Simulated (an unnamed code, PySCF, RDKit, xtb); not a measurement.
**Isomers of C4O4Os, a sample narrowed down**

Which of a sample of isomers of C4O4Os is the most stable in the gas at 298.15 K, and what are its properties? The sample is small against all isomers, and the most stable one of this formula need not be in it. One structure proposed beforehand is put among the starts (marked given), to see whether the search confirms or beats it.

The funnel: GFN2-xTB relaxations, single points with a density functional, relaxations at PBE0-D4/def2-SVP, harmonic vibrations (at GFN2-xTB), and a last energy at a higher level. All values are calculated.

1 further run of the same task is left out (set aside as unsound or not needed).

### Step 1. Possible bonding patterns

Isomers were drawn by moving bonds and hydrogen atoms under normal valences; this is a sample, not all of them. O–O, O–halogen and N–halogen bonds and N–N–N chains are not drawn. That gives 1 candidate.

```csv
label,SMILES,spin
c548,[O+]#[C][Os-4]([C]#[O+])([C]#[O+])[C]#[O+],singlet
```

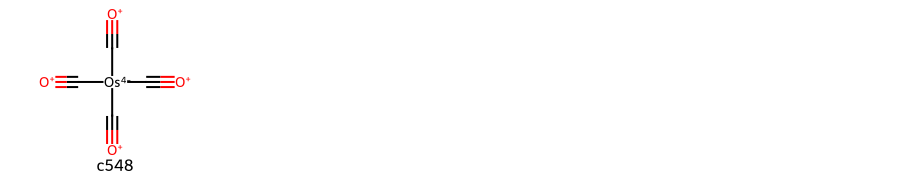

Structural formulas of the candidates.

Candidates are built by distance geometry, with a force field where one applies, in up to four conformers (letters a to d). 6 more come from a given structure, shaken or with two atoms exchanged.

### Step 2. Search with GFN2-xTB

All 8 starts are relaxed the same way. One of them, c599 (given structure with two atoms exchanged), in full:

File start.xyz:

```xyz
9
c599
C      1.622390    -0.681780    -0.729070
C     -2.892500     0.382870    -0.724860
C      0.502270     1.827290    -0.188800
C     -0.265530    -1.476500     1.174580
O      2.377090    -1.157260    -1.447120
O     -1.852150     0.332040    -0.249130
O      0.834320     2.898210     0.043550
O     -0.330190    -2.125690     2.115430
Os     0.004300     0.000820     0.005420
```

Started as:

```
$ xtb start.xyz --gfn 2 --opt
```

The program printed, cut to the lines that bear on the results:

```text
* xtb version 6.7.1
[...]
          :  # basis functions                  42          :
[...]
          :  # electrons                        48          :
[...]
          :  Hamiltonian                  GFN2-xTB          :
[...]
          :  net charge                          0          :
          :  unpaired electrons                  0          :
[...]
   *** convergence criteria satisfied after 19 iterations ***
[...]
   *** GEOMETRY OPTIMIZATION CONVERGED AFTER 18 ITERATIONS ***
[...]
   *** convergence criteria satisfied after 3 iterations ***
[...]
         ::                     SUMMARY                     ::
         :::::::::::::::::::::::::::::::::::::::::::::::::::::
         :: total energy             -28.034613887548 Eh    ::
         :: gradient norm              0.000653679327 Eh/a0 ::
         :: HOMO-LUMO gap              1.388783111308 eV    ::
         ::.................................................::
         :: SCC energy               -28.328748351749 Eh    ::
         :: -> isotropic ES            0.016945506925 Eh    ::
         :: -> anisotropic ES          0.003183098731 Eh    ::
         :: -> anisotropic XC         -0.001887093052 Eh    ::
         :: -> dispersion             -0.008101793279 Eh    ::
         :: repulsion energy           0.294134464201 Eh    ::
         :: add. restraining           0.000000000000 Eh    ::
         :: total charge              -0.000000000000 e     ::
         :::::::::::::::::::::::::::::::::::::::::::::::::::::
[...]
        24        2.0000           -0.3634785              -9.8908 (HOMO)
        25                         -0.3124417              -8.5020 (LUMO)
[...]
     #   Z          covCN         q      C6AA      α(0)
     1   6          1.783     0.172    27.079     8.411
     2   6          0.887    -0.007    35.485     9.957
     3   6          1.782     0.144    27.714     8.509
     4   6          1.782     0.144    27.713     8.509
     5   8          0.857    -0.133    17.003     5.529
     6   8          1.657     0.045    13.925     5.037
     7   8          0.857    -0.145    17.198     5.560
     8   8          0.857    -0.145    17.197     5.560
     9  76          3.619    -0.075   364.594    39.249
[...]
     #   Z sym  total        # sym  WBO       # sym  WBO       # sym  WBO
 ---------------------------------------------------------------------------
     1   6      3.702 --     5      2.143     9      1.390
     2   6      2.733 --     6      2.230     9      0.378
     3   6      3.570 --     7      2.201     9      1.220
     4   6      3.570 --     8      2.201     9      1.220
     5   8      2.500 --     1      2.143     9      0.306
     6   8      2.913 --     2      2.230     9      0.639
     7   8      2.522 --     3      2.201     9      0.270
     8   8      2.522 --     4      2.201     9      0.270
     9  76      5.693 --     1      1.390     3      1.220     4      1.220
                             6      0.639     2      0.378     5      0.306
                             7      0.270     8      0.270
 ---------------------------------------------------------------------------
[...]
molecular dipole:
                 x           y           z       tot (Debye)
 q only:       -0.349      -0.010      -0.221
   full:       -0.700       0.059      -0.249       1.895
molecular quadrupole (traceless):
[...]
          | TOTAL ENERGY              -28.034613887548 Eh   |
          | GRADIENT NORM               0.000653679327 Eh/α |
          | HOMO-LUMO GAP               1.388783111308 eV   |
           -------------------------------------------------
[...]
```

### Step 3. The minima found

8 of the 8 relaxations converged; the search merged 2 into others by its test of bonds and energy. 6 distinct structures remain:

```csv
label,start,SMILES after,spin,energy (kcal/mol),note
c643,altered,[O][C][Os]([C][O])([C][O])[C][O] ‡,singlet,0.0,
c599,altered,[C][O][Os]([C][O])([C][O])[C][O] ‡,singlet,24.6,
c153,altered,[O][C][Os]([C][O])([C][O])[C][O] ‡,triplet,26.6,
c618,altered,[O][C][C]12[C]([O])[Os]1([O])[C]2[O] ‡,singlet,28.9,
c548b,drawn,[O][C][Os]123([C][O]1)([C][O]2)[C][O]3 ‡,singlet,56.1,bonds changed
c647,altered,[C][C]1[C]([O])[Os]1([C][O])[O][O] ‡,singlet,140.3,
```

‡ marks the bonded skeleton alone, with all bonds drawn single: no Lewis structure was assigned that passes a check against the bond lengths.

GFN2-xTB has no spin polarisation, so it can't rank spin states and is rough for open shells.

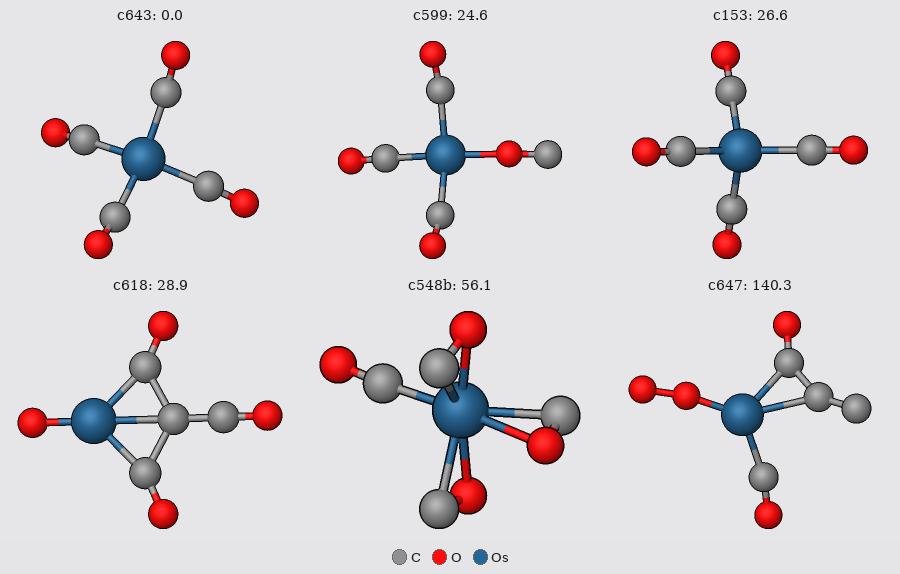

The 6 lowest minima that did not fall apart, with their GFN2-xTB energies in kcal/mol.

### Step 4. Second filter: single points

A choice of the minima (the low ones first, few conformers of a pattern, up to a cap) and the lowest that fell apart get a single point at r2SCAN-D4/def2-SVP on the tight-binding geometry. Some singlets are also tried as triplets at the same geometry (label ending in t). The first, c643:

File input.yaml:

```yaml
crystal:
  periodic: [false, false, false]
  atoms:
    - symbol: C
      position_ang: [1.556448, -0.894588, -0.694005]
    - symbol: C
      position_ang: [-1.826738, 0.402548, -0.226433]
    - symbol: C
      position_ang: [0.649126, 1.696334, -0.168814]
    - symbol: C
      position_ang: [-0.396357, -1.523145, 1.207631]
    - symbol: O
      position_ang: [2.275593, -1.429715, -1.406368]
    - symbol: O
      position_ang: [-2.861652, 0.539964, -0.696565]
    - symbol: O
      position_ang: [1.077168, 2.732801, 0.062778]
    - symbol: O
      position_ang: [-0.511478, -2.156992, 2.154178]
    - symbol: Os
      position_ang: [-0.003765, -0.080129, 0.030347]
basis:
  gaussian: {orbitals: def2-SVP}
scf: {lower_state_search: "off"}
hamiltonian: {xc: {name: r2SCAN}, dispersion: d4}
output: {orbitals: {seedname: orbitals}}
```

Started as:

```
$ dft run input.yaml --threads 2 --pin off --max-ram 6090MiB --events-out events.jsonl --progress --plain --runs-dir runs
```

The program printed, cut to the lines that bear on the results:

```text
Warning: RAYON_NUM_THREADS=2 ignored (pool sized by the plan → 2); use --threads N
Functional definition: r2SCAN
  name "r2SCAN"
[...]
1501 factors; their error is unknown
[...]
mean field -14791.74716171 eV, -543.5866819866 hartree, gradient 2.8e-6 eV, S^2 0.000000; 0 other end points of the search recorded, 0 dependent functions left out
reference -14791.74717219 eV, -543.5866823716 hartree; 36, 36 occupied and 108, 108 virtual orbitals, 1501 factors
Total energy: -14791.82281195 eV, -543.5894620814 hartree
Checks for a lower state left out: stability, starts, cluster_reference, orbital_swaps, neighbouring_geometries, increment
```

Wall time 3.9 s (2 threads of Arm Neoverse V2, shared host); peak memory 0.19 GiB.

Relative energies in kcal/mol, each column from its lowest structure that stays in one piece:

```csv
label,SMILES,spin,GFN2-xTB,r2SCAN-D4/def2-SVP
c643,[O][C][Os]([C][O])([C][O])[C][O] ‡,singlet,0.0,0.0
c153,[O][C][Os]([C][O])([C][O])[C][O] ‡,triplet,26.6,19.1
c599,[C][O][Os]([C][O])([C][O])[C][O] ‡,singlet,24.6,53.5
c599t,[C][O][Os]([C][O])([C][O])[C][O] ‡,triplet,–,95.9
c618,[O][C][C]12[C]([O])[Os]1([O])[C]2[O] ‡,singlet,28.9,99.8
c618t,[O][C][C]12[C]([O])[Os]1([O])[C]2[O] ‡,triplet,–,112.7
```

‡ marks the bonded skeleton alone, with all bonds drawn single: no Lewis structure was assigned that passes a check against the bond lengths.

### Step 5. Refinement at PBE0-D4/def2-SVP

3 candidates are relaxed at PBE0-D4/def2-SVP (chosen among the lowest in one piece, with other spins of them). The first, c643:

File input.yaml:

```yaml
crystal:
  periodic: [false, false, false]
  atoms:
    - {symbol: C, position_ang: [1.556448, -0.894588, -0.694005]}
    - {symbol: C, position_ang: [-1.826738, 0.402548, -0.226433]}
    - {symbol: C, position_ang: [0.649126, 1.696334, -0.168814]}
    - {symbol: C, position_ang: [-0.396357, -1.523145, 1.207631]}
    - {symbol: O, position_ang: [2.275593, -1.429715, -1.406368]}
    - {symbol: O, position_ang: [-2.861652, 0.539964, -0.696565]}
    - {symbol: O, position_ang: [1.077168, 2.732801, 0.062778]}
    - {symbol: O, position_ang: [-0.511478, -2.156992, 2.154178]}
    - {symbol: Os, position_ang: [-0.003765, -0.080129, 0.030347]}
basis:
  gaussian: {orbitals: def2-SVP}
scf: {lower_state_search: "off"}
relax: {f_tol: 0.006}
hamiltonian: {xc: pbe0, dispersion: d4}
```

Started as:

```
$ dft run input.yaml --threads 2 --pin off --max-ram 6090MiB --events-out events.jsonl --progress --plain --runs-dir runs
```

The program printed, cut to the lines that bear on the results:

```text
Warning: RAYON_NUM_THREADS=2 ignored (pool sized by the plan → 2); use --threads N
[...]
Functional definition: PBE0
  name "PBE0"
[...]
1555 factors; integrals over basis functions are off by at most 2.6e-4 eV
[...]
mean field -14782.60545516 eV, -543.2507304673 hartree, gradient 2.1e-6 eV, S^2 0.000000; 0 other end points of the search recorded, 0 dependent functions left out
[...]
reference -14782.60548223 eV, -543.2507314620 hartree; 36, 36 occupied and 108, 108 virtual orbitals, 1555 factors
relax step   1: F+E_penalty+E_count = -14782.86575602 eV  Δ(F+E_penalty+E_count) = +0.000e0 eV  max|allowed force component| = 1.148e0 eV/Å  Δτ_max = 0.0000 Å  (17 SCF iters, accepted)
[...]
relax step   3: F+E_penalty+E_count = -14783.02475895 eV  Δ(F+E_penalty+E_count) = -1.492e-2 eV  max|allowed force component| = 1.047e-1 eV/Å  Δτ_max = 0.0592 Å  (20 SCF iters, accepted)
[...]
Atom 0 at     1.579658    -0.910717    -0.713400 Å, force     0.000027    -0.000019    -0.000031 eV/Å
Atom 1 at    -1.860158     0.408333    -0.239484 Å, force     0.000015     0.000002    -0.000000 eV/Å
Atom 2 at     0.662299     1.729258    -0.164283 Å, force     0.000166    -0.000020    -0.000018 eV/Å
Atom 3 at    -0.400331    -1.543720     1.233921 Å, force    -0.000077    -0.000000     0.000050 eV/Å
Atom 4 at     2.386253    -1.436664    -1.331749 Å, force    -0.000006    -0.000054     0.000009 eV/Å
Atom 5 at    -2.929134     0.601523    -0.599400 Å, force     0.000013     0.000058    -0.000036 eV/Å
Atom 6 at     1.083279     2.787885    -0.056303 Å, force    -0.000160     0.000047     0.000021 eV/Å
Atom 7 at    -0.558882    -2.269606     2.104280 Å, force     0.000100    -0.000050    -0.000000 eV/Å
Atom 8 at    -0.004640    -0.079213     0.029167 Å, force    -0.000078     0.000036     0.000004 eV/Å
Dipole moment:    -0.000012     0.000001    -0.000021 e Å
Checks for a lower state left out: stability, starts, cluster_reference, orbital_swaps, neighbouring_geometries, increment
```

It took 47 s on 2 threads of Arm Neoverse V2, shared host; peak memory 0.38 GiB.

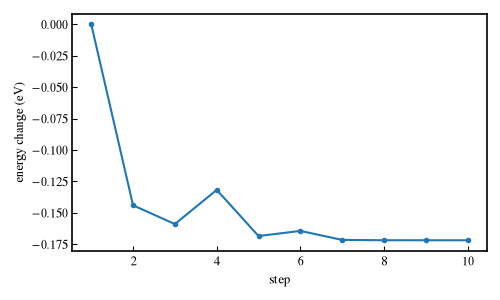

Energy along the run, all evaluated steps.

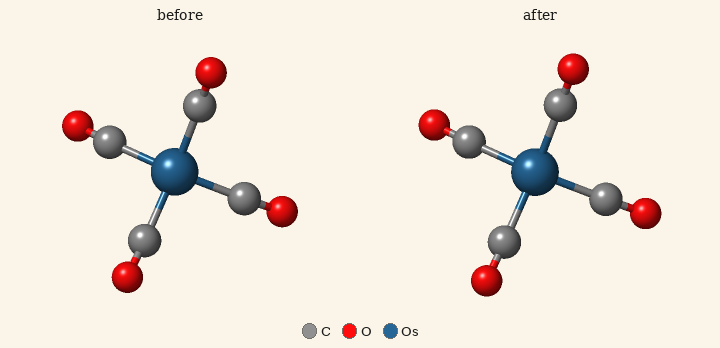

Before and after, at one scale.

After the run. Bond lengths: C1–O5 1.144 Å, C2–O6 1.144 Å, C3–O7 1.144 Å, C4–O8 1.144 Å, C1–Os9 1.937 Å, C2–Os9 1.937 Å, C3–Os9 1.937 Å, C4–Os9 1.937 Å. Angles: O5–C1–Os9 168.8°, O6–C2–Os9 168.8°, O7–C3–Os9 168.8°, O8–C4–Os9 168.8°, C1–Os9–C2 147.0°, C1–Os9–C3 94.6°, C1–Os9–C4 94.6°, C2–Os9–C3 94.6°, C2–Os9–C4 94.6°, C3–Os9–C4 146.9°.

### Step 6. Ranking at PBE0-D4/def2-SVP

```csv
label,spin,r2SCAN-D4/def2-SVP (kcal/mol),"PBE0-D4/def2-SVP, relaxed (kcal/mol)",time
c643,singlet,0.0,0.0,47 s
c153,triplet,19.1,15.6,90 s
c599,singlet,53.5,39.1,58 s
```

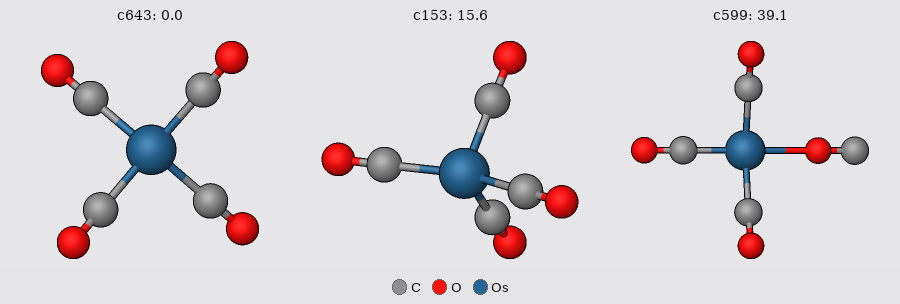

The relaxed structures, with energies at PBE0-D4/def2-SVP in kcal/mol.

### Step 7. Are they minima? Harmonic frequencies

The lowest few go on as finalists. In this search the thermal terms come from GFN2-xTB at its own nearest minimum. The first, c643:

File start.xyz:

```xyz
9
c643
C      1.579658    -0.910717    -0.713400
C     -1.860158     0.408333    -0.239484
C      0.662299     1.729258    -0.164283
C     -0.400331    -1.543720     1.233921
O      2.386253    -1.436664    -1.331749
O     -2.929134     0.601523    -0.599400
O      1.083279     2.787885    -0.056303
O     -0.558882    -2.269606     2.104280
Os    -0.004640    -0.079213     0.029167
```

Started as:

```
$ xtb start.xyz --gfn 2 --ohess tight
```

The program printed, cut to the lines that bear on the results:

```text
* xtb version 6.7.1
[...]
          :  # basis functions                  42          :
[...]
          :  # electrons                        48          :
[...]
          :  Hamiltonian                  GFN2-xTB          :
[...]
          :  net charge                          0          :
          :  unpaired electrons                  0          :
[...]
   *** convergence criteria satisfied after 16 iterations ***
[...]
   *** GEOMETRY OPTIMIZATION CONVERGED AFTER 16 ITERATIONS ***
[...]
   *** convergence criteria satisfied after 3 iterations ***
[...]
         ::                     SUMMARY                     ::
         :::::::::::::::::::::::::::::::::::::::::::::::::::::
         :: total energy             -28.073789287531 Eh    ::
         :: gradient norm              0.000131124325 Eh/a0 ::
         :: HOMO-LUMO gap              1.559018980492 eV    ::
         ::.................................................::
         :: SCC energy               -28.380545298573 Eh    ::
         :: -> isotropic ES            0.031930675727 Eh    ::
         :: -> anisotropic ES          0.000782633971 Eh    ::
         :: -> anisotropic XC          0.005437174424 Eh    ::
         :: -> dispersion             -0.008000097653 Eh    ::
         :: repulsion energy           0.306756011042 Eh    ::
         :: add. restraining           0.000000000000 Eh    ::
         :: total charge               0.000000000000 e     ::
         :::::::::::::::::::::::::::::::::::::::::::::::::::::
[...]
        24        2.0000           -0.3805226             -10.3545 (HOMO)
        25                         -0.3232296              -8.7955 (LUMO)
[...]
molecular dipole:
                 x           y           z       tot (Debye)
 q only:        0.000       0.000      -0.000
   full:        0.000       0.000      -0.000       0.001
molecular quadrupole (traceless):
[...]
          | TOTAL ENERGY              -28.073789287541 Eh   |
          | TOTAL ENTHALPY            -28.031355747933 Eh   |
          | TOTAL FREE ENERGY         -28.080264449477 Eh   |
          | GRADIENT NORM               0.000131805601 Eh/α |
[...]
```

### Step 8. Zero-point energy and free-energy terms

As xtb prints them, at 298.15 K, with its own treatment of low modes:

```csv
label,SMILES,spin,lowest mode (cm⁻¹),zero-point (kcal/mol),G − E (kcal/mol)
c643,[O][C][Os]([C][O])([C][O])[C][O] ‡,singlet,48,19.4,-4.1
c153,[O][C][Os]([C][O])([C][O])[C][O] ‡,triplet,36,17.9,-6.4
c599,[C][O][Os]([C][O])([C][O])[C][O] ‡,singlet,40,19.0,-5.2
```

‡ marks the bonded skeleton alone, with all bonds drawn single: no Lewis structure was assigned that passes a check against the bond lengths.

### Step 9. Last filter: a higher level

Each finalist gets a single point at CCSD(T)/def2-SVP + MP2/def2-TZVPP - MP2/def2-SVP.

c643, CCSD(T)/def2-SVP:

File input.yaml:

```yaml
crystal:
  periodic: [false, false, false]
  atoms:
    - {symbol: C, position_ang: [1.579658, -0.910717, -0.713400]}
    - {symbol: C, position_ang: [-1.860158, 0.408333, -0.239484]}
    - {symbol: C, position_ang: [0.662299, 1.729258, -0.164283]}
    - {symbol: C, position_ang: [-0.400331, -1.543720, 1.233921]}
    - {symbol: O, position_ang: [2.386253, -1.436664, -1.331749]}
    - {symbol: O, position_ang: [-2.929134, 0.601523, -0.599400]}
    - {symbol: O, position_ang: [1.083279, 2.787885, -0.056303]}
    - {symbol: O, position_ang: [-0.558882, -2.269606, 2.104280]}
    - {symbol: Os, position_ang: [-0.004640, -0.079213, 0.029167]}
basis:
  gaussian:
    orbitals: def2-SVP
correlation:
  method: ccsd_t
  frozen_orbitals: {Os: 0, O: 1, C: 1}
magnetization:
  spin_polarized: false
  initial_magnetization: 0
```

Started as:

```
$ dft run input.yaml --threads 2 --pin off --max-ram 6090MiB --events-out events.jsonl --progress --plain --runs-dir runs
```

The program printed, cut to the lines that bear on the results:

```text
Warning: RAYON_NUM_THREADS=2 ignored (pool sized by the plan → 2); use --threads N
Functional definition: HF
  name "HF"
[...]
1412 factors; integrals over basis functions are off by at most 7.1e-4 eV
[...]
mean field -14706.96514586 eV, -540.4710003714 hartree, gradient 7.9e-6 eV, S^2 0.000000; 3 other end points of the search recorded, 0 dependent functions left out
8 core orbitals not correlated: weight in the atoms' cores, before any rotation towards them, 1.000 or more for the frozen orbitals, at most 0.000 for the correlated occupied ones
reference -14706.96514586 eV, -540.4710003714 hartree; 28, 28 occupied and 108, 108 virtual orbitals, 1412 factors
second order -45.81153152 eV of doubles, -0.00000000 eV of singles
cycle   1  -40.79384820 eV  change     5.0e0 eV  update   3.1e-1
[...]
cycle  12  -43.56905782 eV  change   -5.1e-5 eV  update   1.6e-5
perturbative correction -2.21363331 eV, -0.0813495236 hartree
Total energy: -14752.74783700 eV, -542.1534832380 hartree
```

Wall time 2.5 min (2 threads of Arm Neoverse V2, shared host); peak memory 1.5 GiB.

### Step 10. c643 at MP2/def2-TZVPP

input.yaml: that of step 9 with these lines changed.

```diff
@@ -14,6 +14,3 @@
   gaussian:
-    orbitals: def2-SVP
-correlation:
-  method: ccsd_t
-  frozen_orbitals: {Os: 0, O: 1, C: 1}
+    orbitals: def2-TZVPP
 magnetization:
@@ -21 +18,4 @@
   initial_magnetization: 0
+correlation:
+  method: mp2
+  frozen_orbitals: {Os: 0, O: 1, C: 1}
```

Started as:

```
$ dft run input.yaml --threads 2 --pin off --max-ram 6090MiB --events-out events.jsonl --progress --plain --runs-dir runs
```

The program printed, cut to the lines that bear on the results:

```text
Warning: RAYON_NUM_THREADS=2 ignored (pool sized by the plan → 2); use --threads N
[... 2 set-up lines as earlier in the session ...]
[...]
2016 factors; integrals over basis functions are off by at most 9.6e-4 eV
[...]
mean field -14722.62552705 eV, -541.0465087650 hartree, gradient 4.8e-6 eV, S^2 0.000000; 3 other end points of the search recorded, 0 dependent functions left out
8 core orbitals not correlated: weight in the atoms' cores, before any rotation towards them, 1.000 or more for the frozen orbitals, at most 0.000 for the correlated occupied ones
reference -14722.62552705 eV, -541.0465087650 hartree; 28, 28 occupied and 268, 268 virtual orbitals, 2016 factors
second order -58.44658071 eV of doubles, -0.00000000 eV of singles
Total energy: -14781.07210776 eV, -543.1943809895 hartree
```

It took 31 s on 2 threads of Arm Neoverse V2, shared host; peak memory 0.98 GiB.

(Part 1 of 2 ends here.)
